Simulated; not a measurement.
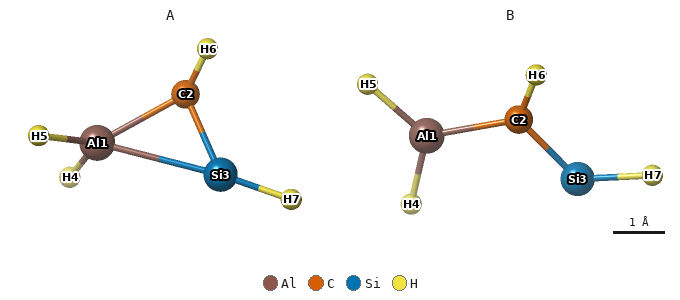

Two geometries of CH₄AlSi (multiplicity 2), drawn at one scale. One is the start of a relaxation, the other its converged end. A ball-and-stick model, seen at a tilt.

The calculation used UKS PBE0-D4/def2-TZVP. Set-up: force threshold 0.005 eV/Å; at most 200 steps.

Which geometry has the lower energy?

Structure B is the relaxed one. After 10 accepted moves (12 points after the start) the energy has fallen by 16.6 kcal/mol. Largest force component: 1.9 eV/Å at the start, 0.0029 eV/Å at the end. The line search rejected the trial steps at points 7, 10 of the run, counted from 0. The atom that moves furthest after the best rigid fit is H5 (1.26 Å). By element the largest moves are H 1.26 Å, C 0.70 Å, Si 0.58 Å, Al 0.25 Å. Some distances before and after: Al1–Si3 2.564 → 3.099 Å, C2–Si3 1.802 → 1.710 Å, Al1–C2 1.988 → 1.908 Å, Al1–H4 1.562 → 1.591 Å. Among the angles between lasting bonds that change: Al1–C2–Si3 85.0° → 117.8°, Al1–C2–H6 138.5° → 124.4°, H4–Al1–H5 109.9° → 120.7°.

Timing: the PBE0-D4/def2-TZVP relaxation behind this (7 atoms in its input) took 79 s (wall time) on 2 threads of Intel Xeon Platinum 8259CL. Command: `dft run in.yaml --threads 2 --pin off --events-out ev --progress --plain --max-ram 4352MiB`. The host was shared with other jobs. The program was a development build.
